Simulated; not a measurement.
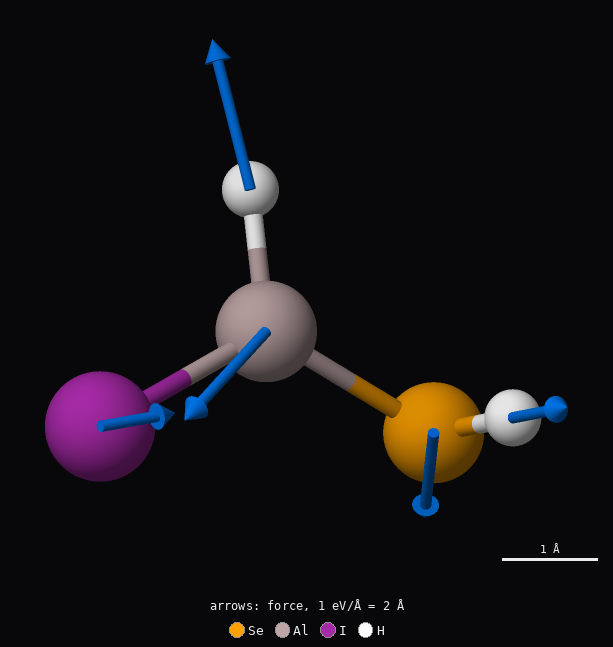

Starting geometry of AlH₂SeI with the computed forces as blue arrows. Style: ball-and-stick. Shown at a tilt.

The run was meant to prepare an end point of a later path (hydrogen shift) calculation, from a guessed geometry; whether the relaxed structure still is that end point isn't judged here.

All numbers below come from UKS PBE0-D4/def2-SVP. (collinear spin; force threshold 0.02 eV/Å; at most 50 steps)

Q: What follows when this structure is relaxed?

A: It isn't relaxed: the largest force vector, on an H atom, is 0.82 eV/Å. The final displacements have little in common with the starting forces (cosine between the two patterns −0.21). Over 11 geometry steps the energy falls by 0.351 eV. Largest force component: 0.71 eV/Å at the start, 0.0045 eV/Å at the end. The atom that moves furthest after the best rigid fit is an H atom (0.97 Å). By element the largest moves are H 0.97 Å, Se 0.74 Å, I 0.51 Å, Al 0.24 Å. Some distances before and after: Al–H 1.526 → 1.576 Å, Al–I 2.516 → 2.472 Å, H–Se 1.448 → 1.472 Å, Al–Se 2.302 → 2.306 Å. Among the angles between lasting bonds that change: Se–Al–I 128.0° → 119.7°, I–Al–H 114.9° → 120.6°, Se–Al–H 117.2° → 119.7°. Among other motions, groups turn about Al–Se by about 85°. Cost: 52 s on 2 threads of Arm Neoverse V1 (shared host), peak memory 0.29 GiB.
